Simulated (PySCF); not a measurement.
# C6H7NOSi: single-point calculation

- system: C6H7NOSi
- method: B3LYP/def2-SVP single-point energy, IEF-PCM tetrahydrofuran (PySCF 2.14.0)

The geometry comes from this level: GFN2-xTB.

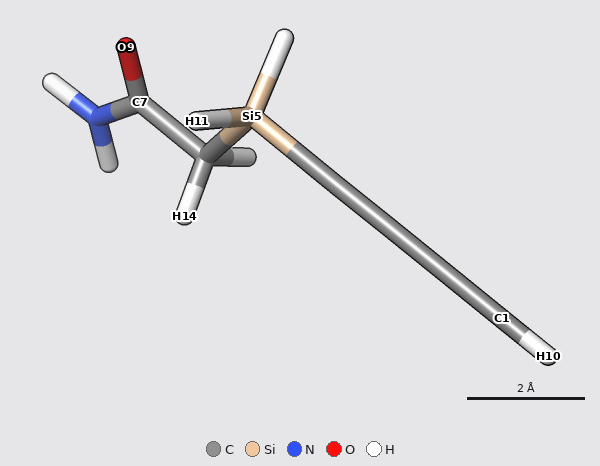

**Figure 1.** The structure (stick view, seen at a tilt; atoms are numbered from 1 in the order of the input). Bond lengths as drawn: C–C 1.21 to 1.50 Å, C–H 1.05 to 1.09 Å, C–N 1.35 Å, C–O 1.22 Å, C–Si 1.85 to 1.91 Å, H–N 1.00 to 1.01 Å and H–Si 1.46 Å.

The input:
```
{"job": {"xc": "B3LYP", "basis": "def2-SVP", "solvent": "tetrahydrofuran", "kind": "sp"}, "charge": 0, "multiplicity": 1}
C      5.250290     0.424233    -0.552894
C      4.060026     0.266663    -0.659801
C      2.717861     0.089848    -0.775093
C      1.518068    -0.066288    -0.867614
Si    -0.309506    -0.311629    -1.044789
C     -1.008756     0.041886     0.701993
C     -2.484337    -0.156252     0.558490
N     -3.237526     0.034770     1.664319
O     -2.973210    -0.474430    -0.508950
H      6.286010     0.560305    -0.463202
H     -0.804260     0.676122    -2.001526
H     -0.542045    -1.706025    -1.415178
H     -0.613663    -0.634133     1.460894
H     -0.801063     1.056497     1.043091
H     -4.235344    -0.088205     1.610283
H     -2.830143     0.295584     2.544005
```

The first line tells a small driver script what to run in PySCF; the rest is the geometry in Å.

Command:
```bash
OMP_NUM_THREADS=1 python <driver script> task.json out
```

Output:
```
coarse grid: 14632 points
cycle   1  E = -651.6219438811  dE =  1.316e+00  |g| = 8.960e-01  |ddm| = 4.850e+00
cycle   2  E = -651.2281310281  dE =  3.938e-01  |g| = 1.656e+00  |ddm| = 3.445e+00
cycle   3  E = -651.7734583008  dE = -5.453e-01  |g| = 2.646e-01  |ddm| = 2.658e+00
cycle   4  E = -651.7882568129  dE = -1.480e-02  |g| = 6.918e-02  |ddm| = 2.878e-01
cycle   5  E = -651.7891679059  dE = -9.111e-04  |g| = 2.395e-02  |ddm| = 6.366e-02
cycle   6  E = -651.7892977242  dE = -1.298e-04  |g| = 6.090e-03  |ddm| = 2.686e-02
cycle   7  E = -651.7893051990  dE = -7.475e-06  |g| = 2.929e-03  |ddm| = 7.535e-03
final grid: 138984 points
cycle   8  E = -651.8994653682  dE = -2.045e-05  |g| = 8.765e-03  |ddm| = 3.403e-02
cycle   9  E = -651.8993979704  dE =  6.740e-05  |g| = 1.835e-02  |ddm| = 2.226e-02
cycle  10  E = -651.8994839197  dE = -8.595e-05  |g| = 1.867e-03  |ddm| = 1.622e-02
cycle  11  E = -651.8994847934  dE = -8.737e-07  |g| = 3.736e-04  |ddm| = 1.858e-03
cycle  12  E = -651.8994848194  dE = -2.592e-08  |g| = 1.770e-04  |ddm| = 5.482e-04
cycle  13  E = -651.8994848255  dE = -6.113e-09  |g| = 4.073e-05  |ddm| = 2.035e-04
cycle  14  E = -651.8994848259  dE = -3.820e-10  |g| = 1.201e-05  |ddm| = 5.215e-05
```

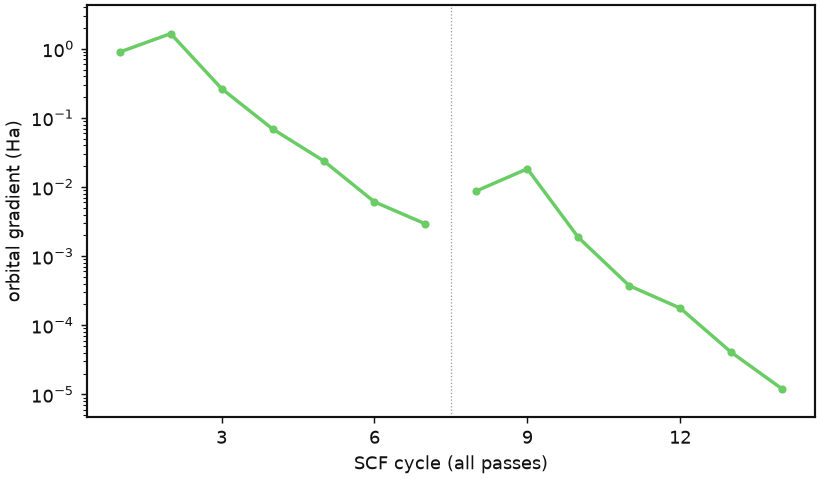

**Figure 2.** Convergence of the self-consistent field: orbital gradient against the SCF cycle. The dotted line marks the change from a coarse to the final integration grid. The first 7 cycles use a coarse grid, the final grid takes over at cycle 8, and the field converges after 14 cycles in all.

```
converged SCF energy = -651.8994848259
```

Summary:

```csv
quantity,value
outcome,converged
total energy,−651.899485 hartree
HOMO,−7.13 eV
LUMO,−1.13 eV
dipole moment,5.15 D
hardware,"1 CPU thread, shared host"
wall time,8.8 s
peak memory,0.67 GiB
```

Hardware: one thread of Arm Neoverse V2. The machine was shared with other jobs.
